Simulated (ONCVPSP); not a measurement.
**Pseudopotential generation for B**

- system: boron (B, Z = 5), core [He], reference valence 2s1.75 2p1.25, valence charge 3.
- method: ONCV potential, PBE, scalar-relativistic, made with ONCVPSP 4.0.1

### Summary

- outcome: generated
- cutoffs needed: 12 Ha and 17 Ha (the cutoffs at which the residual kinetic energy of the hardest occupied pseudo-wave falls to 1 and 0.1 mHa per electron)
- ghost test: no bound ghost flagged; GHOST(+) flagged for p at 62.1 eV
- largest excitation error: +762 meV (all-electron minus pseudo) for 2s1 2p0, out of 4 test configurations
- range over which the phases arctan(r R′/R) at the test radius agree within 0.05 rad (a looser test near the poles than one of phase shifts): s: over the whole range computed; p: not judged, since its reference level lies on a steep step; d: not judged, local potential alone; f: not judged, local potential alone
- hardware: 1 CPU thread, shared host
- wall time: 2.4 s

### Notes

An excitation error of 762 meV in its own tests makes this a poorly transferable potential.

### Input
```
# ATOM AND REFERENCE CONFIGURATION
# atsym  z   nc   nv     iexc    psfile
  B 5.00    1    2        4      upf
#
#   n    l    f
    1    0    2.00
    2    0    1.75
    2    1    1.25
#
# PSEUDOPOTENTIAL AND OPTIMIZATION
# lmax
    1
#
#   l,   rc,      ep,       ncon, nbas, qcut
    0    1.25    0.00    4    8    5.60
    1    4.00    0.00    4    7    4.00
#
# LOCAL POTENTIAL
# lloc, lpopt,  rc(5),   dvloc0
    4    5    1.25    0.00
#
# VANDERBILT-KLEINMAN-BYLANDER PROJECTORs
# l, nproj, debl
    0    2    0.60
    1    2    2.40
#
# MODEL CORE CHARGE
# icmod, fcfact, rcfact
    0    0.00    0.00
#
# LOG DERIVATIVE ANALYSIS
# epsh1, epsh2, depsh
   -2.00    5.00    0.02
#
# OUTPUT GRID
# rlmax, drl
    6.00    0.01
#
# TEST CONFIGURATIONS
# ncnf
    4
# nvcnf
#   n    l    f
    2
    2    0    2.00
    2    1    1.00
#
    2
    2    0    2.00
    2    1    0.00
#
    2
    2    0    1.00
    2    1    0.00
#
    2
    2    0    1.00
    2    1    1.00
#
```

Launched with:
```bash
oncvpsp.x < B.dat > B.out
```

### Log (extracts)
```
ONCVPSP  (Optimized Norm-Conservinng Vanderbilt PSeudopotential)
scalar-relativistic version 4.0.1

#   n    l    f        energy (Ha)
    1    0    2.00    -6.6477080E+00
    2    0    1.75    -3.5176931E-01
    2    1    1.25    -1.3698807E-01

Reference configufation results
  iterations    23
  all-electron total energy (Ha)   -2.45495376D+01

Begin loop to  construct optimized pseudo wave functions
and semi-local pseudopoentials for all angular momenta

   Wellstate for l =  0  n =  3
     eigenvalue =   0.2482
     asymptotic potential =   0.7482
     half-point radius =  6.0176

Calculating optimized projector #   1

 for l=   0

    Fraction of norm inside rc  0.207134
    Optimizing pswf for qcut=   5.59 a_B^-1,  ecut=  15.63 Ha
    Residual kinetic energy error=  1.38D-04 Ha

    Energy error per electron        Cutoff
         Ha          eV             Ha
         0.01000     0.27211        7.20
         0.00100     0.02721       12.11
         0.00010     0.00272       16.68
         0.00001     0.00027       52.49

Calculating optimized projector #   2

 for l=   0

    Fraction of norm inside rc  0.073157
    Optimizing pswf for qcut=   5.59 a_B^-1,  ecut=  15.63 Ha
    Residual kinetic energy error=  1.22D-04 Ha

    Energy error per electron        Cutoff
         Ha          eV             Ha
         0.01000     0.27211        5.35
         0.00100     0.02721       10.77
         0.00010     0.00272       18.95
         0.00001     0.00027      129.69

   Wellstate for l =  1  n =  6
     eigenvalue =   2.2630
     asymptotic potential =   2.7630
     half-point radius =  6.2839

Calculating optimized projector #   1

 for l=   1

    Fraction of norm inside rc  0.906684
    Optimizing pswf for qcut=   4.00 a_B^-1,  ecut=   8.01 Ha
    Residual kinetic energy error=  1.05D-08 Ha

    Energy error per electron        Cutoff
         Ha          eV             Ha
         0.01000     0.27211        3.21
         0.00100     0.02721        4.45
         0.00010     0.00272        5.37
         0.00001     0.00027        6.25

Calculating optimized projector #   2

 for l=   1

    Fraction of norm inside rc  0.310790
    Optimizing pswf for qcut=   4.00 a_B^-1,  ecut=   8.01 Ha
    Residual kinetic energy error=  7.97D-06 Ha

    Energy error per electron        Cutoff
         Ha          eV             Ha
         0.01000     0.27211        5.80
         0.00100     0.02721        6.62
         0.00010     0.00272        7.27
         0.00001     0.00027        7.95

Construct Vanderbilt / Kleinmman-Bylander projectors

B matrix Hermiticity error, ll=   0
   1   2    1.1313E-05

  Orthonormal projector coefficients  9.2166E+00  2.4609E+00

B matrix Hermiticity error, ll=   1
   1   2   -2.4373E-05

  Orthonormal projector coefficients  1.4914E+00 -6.8649E-01

Pseudoatom total energy   -2.492983

Diagnostic tests using Vanderbilt-Kleinman-Bylander pseudopotentials
  1 or more projectors used as specified by nproj input data

   l    rcore       rmatch      e in        delta e   norm test  slope test

   0   1.2512710   1.2892623  -0.3517693  -0.0000013   1.0000164   1.0000065
   0   1.2512710   1.2892623   0.2482307   0.0000052   1.0000769   1.0000769

   1   4.0175159   4.1394964  -0.1369881  -0.0000000   0.9999798   0.9999806
   1   4.0175159   4.1394964   2.2630119   0.0306081   1.1579849   1.1579849

 Testing for bound ghosts
   n   l    E NL Schr. Eq   E Basis Diag.   E Cutoff

   1   0       -0.351771       -0.302798    166.07

   2   1       -0.136988       -0.136970     13.82

 Testing for highly-localized positive-energy ghosts
       l    <radius>/rc     E Basis Diag.   E Cutoff

       1        0.323324        2.280753     13.82  WARNING - GHOST(+)

Test configuration 0

   n   l     f        eae           eps        diff
   1   0  2.0000   -6.64770798
   2   0  1.7500   -0.35176931   -0.35177066   -1.35D-06
   2   1  1.2500   -0.13698807   -0.13698811   -4.29D-08

    Total energies and differences
      AE_ref= -2.45495376D+01  AE_tst= -2.45495376D+01  dif=  0.00D+00
      PS_ref= -2.49298271D+00  PS_tst= -2.49298271D+00  dif=  1.78D-15
      PSP excitation error= -1.78D-15

Test configuration 1

   n   l     f        eae           eps        diff
   1   0  2.0000   -6.63656389
   2   0  2.0000   -0.34702672   -0.34473220    2.29D-03
   2   1  1.0000   -0.13254806   -0.13108492    1.46D-03

    Total energies and differences
      AE_ref= -2.45495376D+01  AE_tst= -2.46031956D+01  dif= -5.37D-02
      PS_ref= -2.49298271D+00  PS_tst= -2.54653678D+00  dif= -5.36D-02
      PSP excitation error= -1.04D-04

Test configuration 2

   n   l     f        eae           eps        diff
   1   0  2.0000   -7.11562878
   2   0  2.0000   -0.71701471   -0.70196493    1.50D-02

    Total energies and differences
      AE_ref= -2.45495376D+01  AE_tst= -2.43011379D+01  dif=  2.48D-01
      PS_ref= -2.49298271D+00  PS_tst= -2.25429686D+00  dif=  2.39D-01
      PSP excitation error=  9.71D-03

Test configuration 3

   n   l     f        eae           eps        diff
   1   0  2.0000   -7.76055369
   2   0  1.0000   -1.15669543   -1.13454549    2.21D-02

    Total energies and differences
      AE_ref= -2.45495376D+01  AE_tst= -2.33668887D+01  dif=  1.18D+00
      PS_ref= -2.49298271D+00  PS_tst= -1.33830595D+00  dif=  1.15D+00
      PSP excitation error=  2.80D-02

Test configuration 4

   n   l     f        eae           eps        diff
   1   0  2.0000   -7.13019314
   2   0  1.0000   -0.71999741   -0.73622036   -1.62D-02
   2   1  1.0000   -0.49454516   -0.49197195    2.57D-03

    Total energies and differences
      AE_ref= -2.45495376D+01  AE_tst= -2.40754543D+01  dif=  4.74D-01
      PS_ref= -2.49298271D+00  PS_tst= -2.01197396D+00  dif=  4.81D-01
      PSP excitation error= -6.93D-03
```

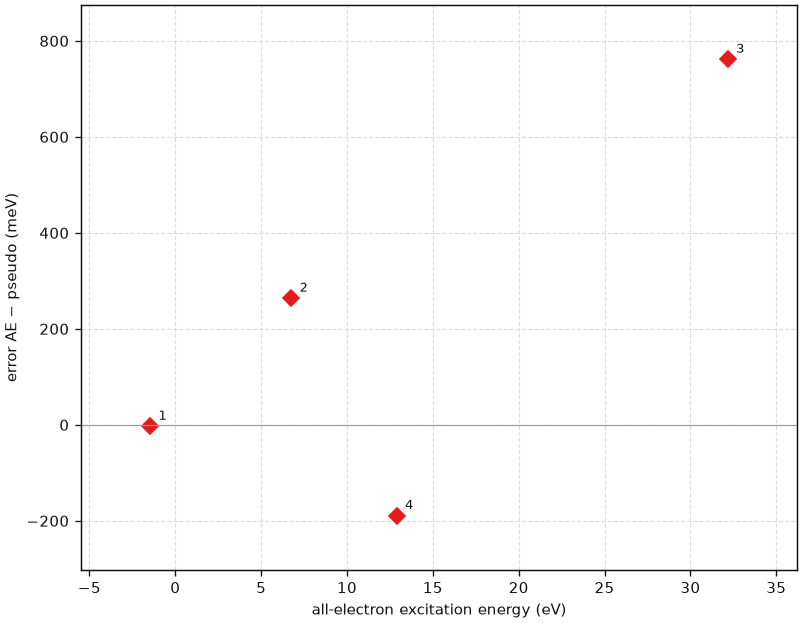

Errors, all-electron minus pseudo, of the energies of valence configurations relative to the unpolarised reference 2s1.75 2p1.25. Points: 1 = 2s2 2p1; 2 = 2s2 2p0; 3 = 2s1 2p0; 4 = 2s1 2p1.

- Worst configuration: 2s1 2p0 (charge +2): the error is +762 meV on an all-electron energy of +32.18 eV relative to the reference, or 2.4 %.
- Configurations within 10 meV and within 50 meV: 1 and 1 of 4.
- Errors in meV: 2s2 2p1: -2.8; 2s2 2p0: +264; 2s1 2p0: +762; 2s1 2p1: -189.

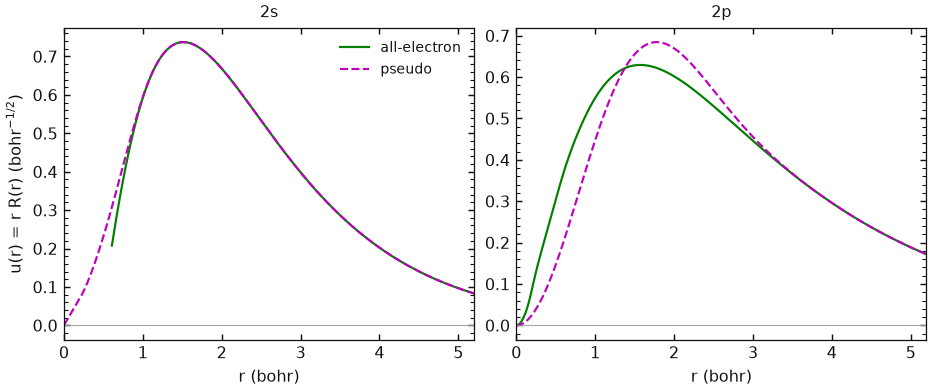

Pseudo-waves (dashed) against the all-electron radial functions (solid). The innermost oscillations of some all-electron curves aren't drawn. Reference configuration 2s1.75 2p1.25.

- Matching radii: 2s at 1.25 bohr; 2p at 4.00 bohr. The curves merge smoothly, so the plot gives these only roughly.
- Nodes of the pseudo-waves: 2s has no node; 2p has no node.
- Cutoffs needed: 12 Ha (loose) and 17 Ha (tight), as the cutoffs at which the residual kinetic energy of the hardest occupied pseudo-wave falls to 1 and 0.1 mHa per electron.

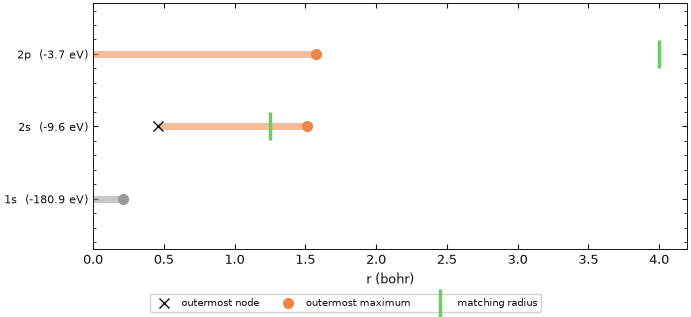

Outer shells of the all-electron reference atom: each bar runs from the outermost node (or the nucleus) to the outermost maximum of u(r); the tick is the radius chosen for the pseudo-wave. Shells without a tick have no pseudo-wave of their own. Levels, nodes and maxima are from ld1.x, scalar-relativistic.

- Radii against the shells: 2s: 1.25 bohr, between node and maximum; 2p: 4.00 bohr, outside the maximum.

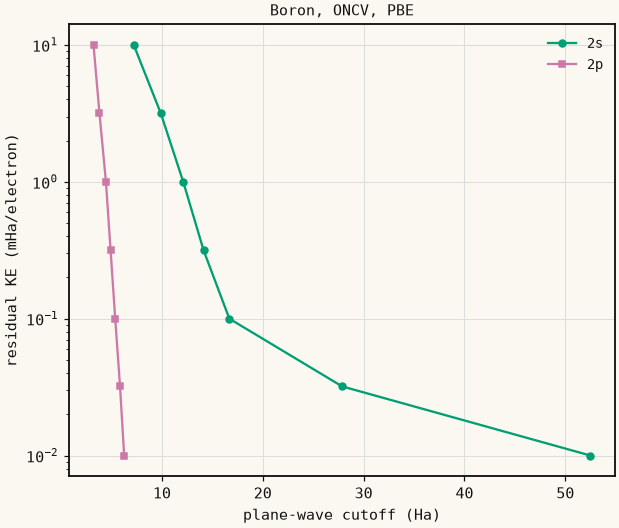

Residual kinetic energy of the pseudo-waves (the first of each channel, and further valence shells) beyond the plane-wave cutoff, as the generator prints it.

- Cutoffs for the occupied states: 12 Ha for 1 mHa and 17 Ha for 0.1 mHa per electron. The first is set by 2s.
- Cutoffs for 1 mHa per electron: 2s: 12 Ha; 2p: 4.4 Ha.
- Hardest wave at 1 mHa per electron: 2s, with rc = 1.25 bohr and qcut = 5.6 1/bohr. The optimisation minimises, but can't always remove, the kinetic energy above qcut²/2 = 15.7 Ha, and a larger rc would as a rule soften the wave at some cost in transferability.
